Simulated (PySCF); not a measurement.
# C₅H₈FNO: a tour of settings, part 2 of 2

PySCF 2.14.0. Atoms count from 0. The steps go on from the part before.

## 6. J couplings: KT3/6-31++G**

Job settings and geometry (Å):

```
{"job": {"kind": "j", "xc": "KT3", "basis": "6-31++G**", "scf": {"aux": "def2-universal-jfit", "max_cycle": 84}}, "charge": 0, "multiplicity": 1}
C      2.516765    -0.596472    -0.798803
C      1.794324     0.479896    -0.563886
F      1.785478     1.497786    -1.463978
C      0.889078     0.743262     0.603739
N     -0.500690     0.554264     0.240916
C     -1.202526    -0.538483     0.634475
C     -2.602642    -0.590851     0.062803
O     -0.745453    -1.368981     1.387315
H      2.520355    -1.411015    -0.100462
H      3.113474    -0.688337    -1.688861
H      1.035403     1.769527     0.956885
H      1.103309     0.034405     1.405638
H     -0.886553     1.175287    -0.452769
H     -3.140480     0.325585     0.293484
H     -3.131753    -1.437085     0.490041
H     -2.555688    -0.708410    -1.017948
```

Level: KT3/6-31++G** indirect spin-spin coupling, non-relativistic, gas phase.

Output:

```text
final grid: 132824 points
cycle   1  E = -431.0782763838  dE =  1.100e+00  |g| = 1.067e+00  |ddm| = 4.277e+00
cycle   2  E = -427.9141680375  dE =  3.164e+00  |g| = 3.060e+00  |ddm| = 1.160e+01
cycle   3  E = -431.1385222479  dE = -3.224e+00  |g| = 8.548e-01  |ddm| = 1.125e+01
cycle   4  E = -431.3113605304  dE = -1.728e-01  |g| = 1.952e-01  |ddm| = 1.463e+00
cycle   5  E = -431.3125112060  dE = -1.151e-03  |g| = 1.890e-01  |ddm| = 8.497e-01
cycle   6  E = -431.3204273779  dE = -7.916e-03  |g| = 4.220e-02  |ddm| = 2.900e-01
cycle   7  E = -431.3207248400  dE = -2.975e-04  |g| = 2.464e-02  |ddm| = 8.580e-02
cycle   8  E = -431.3208895895  dE = -1.647e-04  |g| = 4.841e-03  |ddm| = 3.665e-02
cycle   9  E = -431.3208941198  dE = -4.530e-06  |g| = 2.271e-03  |ddm| = 9.426e-03
cycle  10  E = -431.3208950656  dE = -9.458e-07  |g| = 8.494e-04  |ddm| = 4.581e-03
cycle  11  E = -431.3208952358  dE = -1.702e-07  |g| = 1.736e-04  |ddm| = 1.731e-03
cycle  12  E = -431.3208952388  dE = -3.019e-09  |g| = 1.295e-04  |ddm| = 5.154e-04
cycle  13  E = -431.3208952424  dE = -3.610e-09  |g| = 3.653e-05  |ddm| = 2.675e-04
cycle  14  E = -431.3208952426  dE = -2.660e-10  |g| = 1.023e-05  |ddm| = 6.149e-05
converged SCF energy = -431.3208952426

Indirect spin-spin couplings (Hz)
  i      j    bonds     total        FC       PSO       DSO        SD
  0 C    1 C    1     84.716    91.298    -6.821     0.239         -
  0 C    2 F    2     16.073    24.410   -16.472    -0.240     8.375
  0 C    3 C    2      4.958     5.105    -0.124    -0.024         -
  0 C    4 N    3     -1.354    -1.391     0.005     0.011     0.021
  0 C    6 C    5      0.213     0.222     0.024    -0.033         -
  0 C    8 H    1    182.118   181.054     0.351     0.713         -
  0 C    9 H    1    175.852   174.722     0.422     0.709         -
  0 C   10 H    3      3.980     4.102     0.314    -0.436         -
  0 C   11 H    3      0.668     0.796    -0.202     0.075         -
  0 C   12 H    4     -0.258    -0.172     0.198    -0.284         -
  1 C    2 F    1   -222.322  -217.987    -7.056     1.025     1.697
  1 C    3 C    1     55.369    56.261    -1.209     0.318         -
  1 C    4 N    2      1.735     1.480     0.226    -0.034     0.063
  1 C    5 C    3      0.635     0.588     0.037     0.010         -
  1 C    6 C    4     -0.389    -0.399     0.036    -0.026         -
  1 C    7 O    4     -0.324    -0.321    -0.002    -0.001         -
  1 C    8 H    2      7.223     8.695    -1.186    -0.285         -
  1 C    9 H    2     -9.052    -7.472    -1.230    -0.350         -
  1 C   10 H    2     -8.466    -8.460    -0.092     0.087         -
  1 C   11 H    2      1.446     1.487    -0.177     0.136         -
  1 C   12 H    3      0.173     0.224    -0.135     0.084         -
  1 C   13 H    5      0.489     0.517     0.121    -0.149         -
  1 C   15 H    5      0.538     0.510     0.017     0.012         -
  2 F    3 C    2     18.312    20.253    -2.913     0.028     0.945
  2 F    4 N    3      2.849     2.380     0.242    -0.024     0.251
  2 F    7 O    5     -1.051    -0.774    -0.418     0.119     0.022
  2 F    8 H    3     39.012    43.951    -3.361    -2.251     0.673
  2 F    9 H    3      8.875    14.333    -4.252    -0.190    -1.015
  2 F   10 H    3      5.589     5.465     0.405     0.227    -0.508
  2 F   11 H    3     32.153    34.254    -0.299    -1.839     0.037
  2 F   12 H    4      0.179     0.176    -0.660     0.857    -0.194
  2 F   13 H    6     -0.156    -0.000     0.299    -0.407    -0.048
  2 F   14 H    6     -0.291    -0.042     0.551    -0.767    -0.033
  3 C    4 N    1    -13.897   -13.416     0.101    -0.121    -0.462
  3 C    5 C    2     -0.330    -0.162    -0.176     0.009         -
  3 C    6 C    3      1.682     1.706     0.048    -0.073         -
  3 C    7 O    3     -0.608    -0.923     0.326    -0.011         -
  3 C    8 H    3      1.978     1.974    -0.073     0.077         -
  3 C    9 H    3      6.355     6.539     0.262    -0.446         -
  3 C   10 H    1    166.638   165.358     0.226     1.053         -
  3 C   11 H    1    165.457   164.283     0.069     1.105         -
  3 C   12 H    2      3.052     3.110     0.283    -0.340         -
  3 C   13 H    4     -0.189    -0.108     0.147    -0.228         -
  3 C   14 H    4      1.905     2.031     0.202    -0.328         -
  3 C   15 H    4     -0.514    -0.434     0.142    -0.222         -
  4 N    5 C    1    -15.900   -18.322     2.682    -0.143    -0.117
  4 N    6 C    2     -8.416    -8.552     0.131    -0.006     0.010
  4 N    7 O    2      0.478     1.841    -1.994    -0.012     0.643
  4 N    8 H    4      0.842     0.786    -0.002     0.021     0.037
  4 N    9 H    4      0.815     0.781    -0.057     0.104    -0.013
  4 N   10 H    2     -0.112    -0.028    -0.090    -0.001     0.008
  4 N   11 H    2      1.405     1.641    -0.185    -0.028    -0.023
  4 N   12 H    1    -92.454   -89.776    -1.927    -0.490    -0.261
  4 N   13 H    3      0.003    -0.016     0.037    -0.037     0.019
  4 N   14 H    3     -2.991    -3.061    -0.106     0.183    -0.007
  4 N   15 H    3      0.053     0.022     0.024    -0.013     0.020
  5 C    6 C    1     53.691    54.400    -0.993     0.284         -
  5 C    7 O    1     11.377     1.547     9.960    -0.130         -
  5 C   10 H    3      3.847     4.011     0.177    -0.342         -
  5 C   11 H    3      2.768     3.076    -0.500     0.192         -
  5 C   12 H    2      3.739     4.881    -0.794    -0.348         -
  5 C   13 H    2     -4.927    -4.942    -0.064     0.079         -
  5 C   14 H    2     -6.261    -6.107    -0.209     0.056         -
  5 C   15 H    2     -4.986    -5.049    -0.035     0.098         -
  6 C    7 O    2     -1.910    -2.726     0.779     0.036         -
  6 C    8 H    6     -0.159    -0.129     0.082    -0.111         -
  6 C    9 H    6     -0.199    -0.150     0.113    -0.161         -
  6 C   10 H    4     -0.351    -0.292     0.222    -0.282         -
  6 C   11 H    4     -0.549    -0.445     0.192    -0.297         -
  6 C   12 H    3     -0.052    -0.113    -0.092     0.153         -
  6 C   13 H    1    143.399   141.753     0.953     0.694         -
  6 C   14 H    1    153.992   152.575     0.747     0.670         -
  6 C   15 H    1    143.203   141.552     0.955     0.696         -
  7 O   11 H    4      0.549     0.399     0.417    -0.267         -
  7 O   12 H    3      1.262    -0.371     1.202     0.432         -
  7 O   13 H    3     -1.710    -2.075     0.105     0.261         -
  7 O   14 H    3     -0.613    -0.974     0.353     0.007         -
  7 O   15 H    3     -1.604    -1.902     0.060     0.237         -
  8 H    9 H    2     -8.320    -7.550     2.731    -3.501         -
  8 H   10 H    4     -0.558    -0.116     0.926    -1.367         -
  8 H   11 H    4      0.795     0.285    -1.223     1.734         -
  8 H   12 H    5     -0.301     0.127     0.859    -1.287         -
  8 H   13 H    7     -0.228     0.004     0.520    -0.751         -
  8 H   14 H    7     -0.167    -0.034     0.290    -0.423         -
  9 H   10 H    4      1.117     1.706     1.179    -1.768         -
  9 H   11 H    4      0.316     0.879     0.968    -1.530         -
  9 H   12 H    5     -0.258     0.107     0.692    -1.057         -
  9 H   13 H    7     -0.208     0.040     0.543    -0.792         -
  9 H   14 H    7     -0.254    -0.035     0.475    -0.694         -
 10 H   11 H    2    -19.722   -19.326     1.484    -1.881         -
 10 H   12 H    3      1.414     1.446     0.456    -0.488         -
 10 H   13 H    5      0.260     0.403     0.401    -0.544         -
 10 H   14 H    5     -0.289     0.090     0.887    -1.265         -
 10 H   15 H    5      0.559     0.865     0.793    -1.099         -
 11 H   12 H    3     11.657    12.654     2.437    -3.434         -
 11 H   13 H    5     -0.291     0.037     0.729    -1.057         -
 11 H   14 H    5     -0.540    -0.200     0.734    -1.074         -
 11 H   15 H    5     -0.210     0.151     0.798    -1.160         -
 12 H   13 H    4     -0.197    -0.595    -0.855     1.253         -
 13 H   14 H    2    -18.837   -18.251     2.087    -2.673         -
 13 H   15 H    2    -21.370   -20.915     2.129    -2.584         -
 14 H   15 H    2    -19.715   -19.155     2.077    -2.637         -
```

Wall time 39 s (1 thread of Intel Xeon Platinum 8488C, shared host); peak memory 0.52 GiB.

The cap on cycles was not reached: the SCF converged in 14 cycles.

This basis has no tight s functions, so the Fermi-contact terms are rough.

Beyond four bonds or across contacts, the largest of 1 Hz or more: F2–O7 -1.1 Hz.

A choice of the couplings up to four bonds, sorted by the number of bonds, with means over like pairs; isotopes 13C, 19F, 1H, 15N, 17O:

| pair | bonds | J (Hz) | Fermi contact (Hz) | dihedral (°) |
| --- | --- | --- | --- | --- |
| C1–F2 | 1 | -222.3 | -218.0 | – |
| C0–H8 | 1 | 182.1 | 181.1 | – |
| C0–H9 | 1 | 175.9 | 174.7 | – |
| C3–H10 | 1 | 166.0 | 164.8 | – |
| C6–H13 | 1 | 146.9 | 145.3 | – |
| N4–H12 | 1 | -92.5 | -89.8 | – |
| C0–C1 | 1 | 84.7 | 91.3 | – |
| C1–C3 | 1 | 55.4 | 56.3 | – |
| C5–C6 | 1 | 53.7 | 54.4 | – |
| H13–H14 | 2 | -20.0 | -19.4 | – |
| H10–H11 | 2 | -19.7 | -19.3 | – |
| F2–C3 | 2 | 18.3 | 20.3 | – |
| C0–F2 | 2 | 16.1 | 24.4 | – |
| C1–H9 | 2 | -9.1 | -7.5 | – |
| N4–C6 | 2 | -8.4 | -8.6 | – |
| H8–H9 | 2 | -8.3 | -7.5 | – |
| C1–H8 | 2 | 7.2 | 8.7 | – |
| C5–H13 | 2 | -5.4 | -5.4 | – |
| F2–H8 | 3 | 39.0 | 44.0 | -179 |
| F2–H10 | 3 | 18.9 | 19.9 | – |
| F2–H9 | 3 | 8.9 | 14.3 | 1 |
| H10–H12 | 3 | 6.5 | 7.0 | – |
| C3–H9 | 3 | 6.4 | 6.5 | 178 |
| C5–H10 | 3 | 3.3 | 3.5 | – |
| F2–N4 | 3 | 2.8 | 2.4 | 76 |
| C0–H10 | 3 | 2.3 | 2.4 | – |
| C3–H8 | 3 | 2.0 | 2.0 | -2 |

Means hide unlike values in this fixed geometry: F2–H10 from 5.6 to 32.2 Hz; H10–H12 from 1.4 to 11.7 Hz. They hold only if the pairs exchange fast.

The spin-dipole term was solved for some atoms only; pairs without it lack that part.

The response was solved for the nuclei of C, F, H, N alone, so couplings that need other nuclei can be missing.

Quadrupole couplings from the field gradients of the same density:

| atom | isotope | eQq/h (MHz) | η |
| --- | --- | --- | --- |
| O7 | 17O | 8.978 | 0.18 |
| N4 | 14N | -4.596 | 0.09 |

Joined with the shifts from before (PBE0/pcSseg-1, unscaled), the couplings predict the line list below for 600 MHz.

¹H NMR δ 5.06 (br, 1H), 4.87 (dd, J = 8.9, 8.3 Hz, 1H), 4.80 (dd, J = 39.0, 8.3 Hz, 1H), 4.16 (dd, J = 18.9, 6.5 Hz, 2H), 1.93 (s, 3H). The letters are first-order; like nuclei with unlike couplings give more lines.

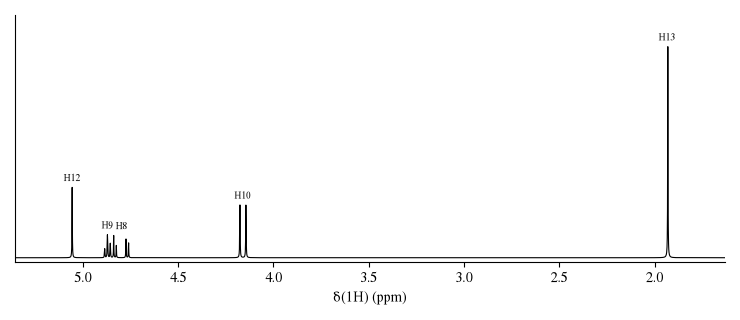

Simulated proton spectrum at 600 MHz, by exact diagonalisation of each spin system; lines 1.2 Hz wide, exchangeable protons uncoupled.

## 7. Run by run: electronic excitations

Excitations and ground-state properties, with basis size and wall time:

| run | lowest singlet (eV) | brightest (eV) | f | gap (eV) | α (Å³) | μ (D) | functions | time |
| --- | --- | --- | --- | --- | --- | --- | --- | --- |
| PBE0/def2-SVPD | 5.79 | 7.07 | 0.098 | 7.49 | 10.77 | 2.30 | 230 | 44 s |
| wB97X-D/6-31++G** | 5.89 | 6.95 | 0.152 | 10.35 | 10.25 | 2.34 | 192 | 65 s |
| PBE/6-311G** | 4.93 | 7.16 | 0.059 | 4.88 | 9.87 | 2.28 | 192 | 38 s |

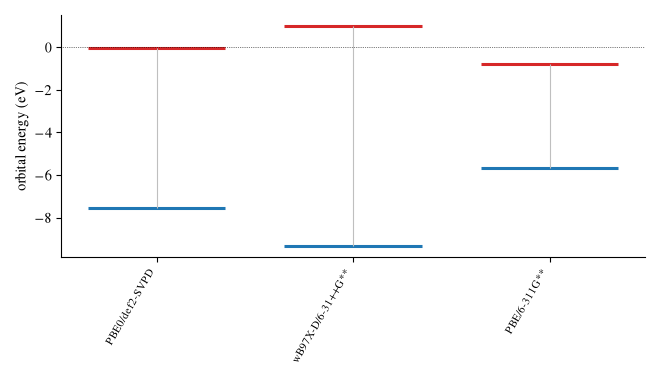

HOMO (blue) and LUMO (red) run by run.

## 8. What came out

The summary covers parts 1 to 2.

| quantity | value |
| --- | --- |
| ¹³C shifts against TMS (PBE0/pcSseg-1) | 176.3, 168.9, 98.6, 43.1, 24.2 ppm |
| ¹H shifts against TMS (PBE0/pcSseg-1, means over atoms taken as alike) | 5.06, 4.87, 4.80, 4.16, 1.93 ppm |
| ¹⁹F shifts against CFCl3 (PBE0/pcSseg-1) | -97.6 ppm |
| ¹⁵N shifts against NH3 (PBE0/pcSseg-1) | 130.6 ppm |
| ¹⁷O shifts against H2O (PBE0/pcSseg-1) | 424.0 ppm |
| lowest singlet (PBE0/def2-SVPD) | 5.79 eV (214 nm), f = 0.000 |
| brightest single state of those computed | state 6, 7.07 eV, f = 0.098 |
| lowest triplet | 4.42 eV |
| largest coupling of the table (KT3/6-31++G**) | ¹J(C,F) C1–F2, -222.3 Hz |
| range of the lowest singlet | 4.93 to 5.89 eV |

Single values in the summary come from the first sound run of each kind (PBE0/pcSseg-1; PBE0/def2-SVPD; KT3/6-31++G**), which need not be the best level. At PBE0/pcSseg-1: Shielding is most anisotropic at O7 (span 755 ppm, paramagnetic term -492 ppm). The lowest singlet, at 5.79 eV, is HOMO→LUMO+2 0.52, HOMO→LUMO 0.25 and is dark; of the 6 states computed, the strongest absorption comes from state 6 at 7.07 eV (the last computed, so partners may be missing). The lowest triplet lies 1.37 eV below the lowest singlet (triplets in Tamm-Dancoff, singlets in full TDDFT). Of the pairs tabulated at KT3/6-31++G**, C1–F2 couples most strongly (-222.3 Hz; Fermi contact -218.0 Hz). Couplings across rotatable bonds belong to this one conformer; where others are populated, the observed values are averages. The lowest singlet runs from 4.93 eV (PBE/6-311G**) to 5.89 eV (wB97X-D/6-31++G**), while the orbital gap spans 4.88 to 10.35 eV. The lowest state need not be the same one in every run. The runs solved for a few states only, so the brightest column depends on that window. Couplings from bases without tight functions are rough.
